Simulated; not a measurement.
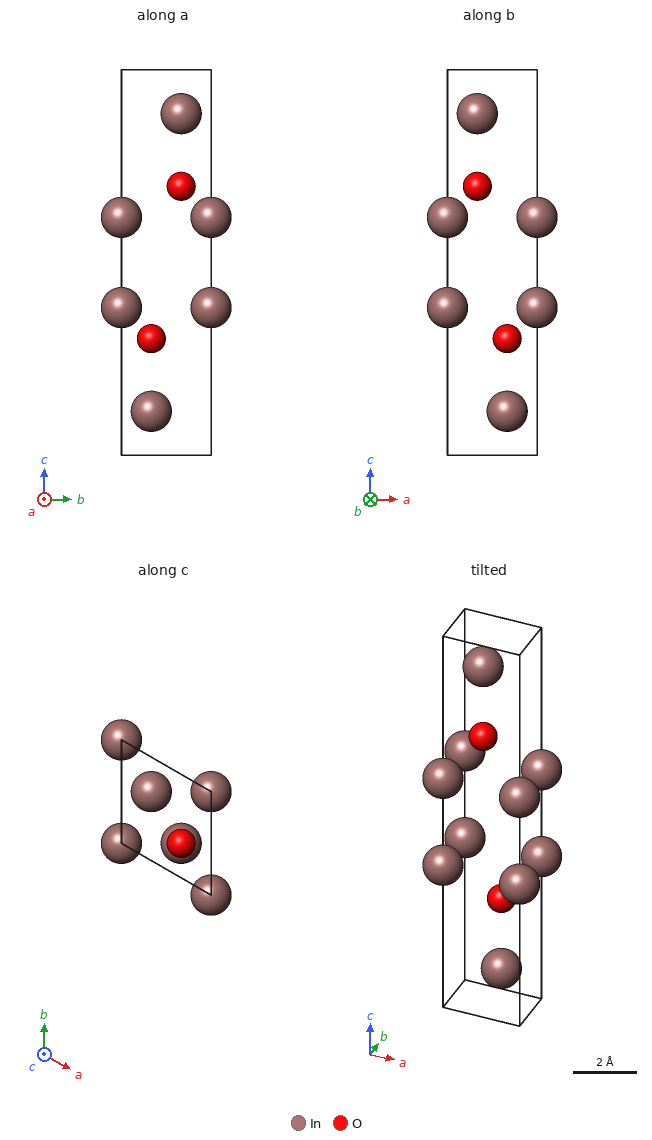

We look at a spheres-only model of the crystal along the a axis, along the b axis, along the c axis and slightly off an axis. One conventional unit cell is framed, with atoms on its boundary repeated.

Lattice parameters: a = 3.308 Å, b = 3.308 Å, c = 12.330 Å, α = 90.00°, β = 90.00°, γ = 120.00°. Put a along x and b in the xy plane.

Give the structure in the form of a POSCAR file, with free fractional coordinates to two decimals.

```
In O
1.0
     3.308    0.000    0.000
    -1.654    2.865    0.000
     0.000    0.000   12.330
In O
4 2
Direct
  0.00 0.00 0.38
  0.00 0.00 0.62
  0.6667 0.3333 0.11
  0.3333 0.6667 0.89
  0.6667 0.3333 0.30
  0.3333 0.6667 0.70
```

The initial geometry was a structure type filled with these elements by a generator (whether the compound takes this form wasn't checked). Earlier steps of the study may have refined or changed the cell and positions. It went into a calculation with the program.

The LDA single point behind this (6 atoms in its input) took 7.8 min (wall time) on 2 threads of Intel Xeon 6975P-C (Granite Rapids), with a peak memory of 1.4 GiB. The host was shared, and the program was a development build.
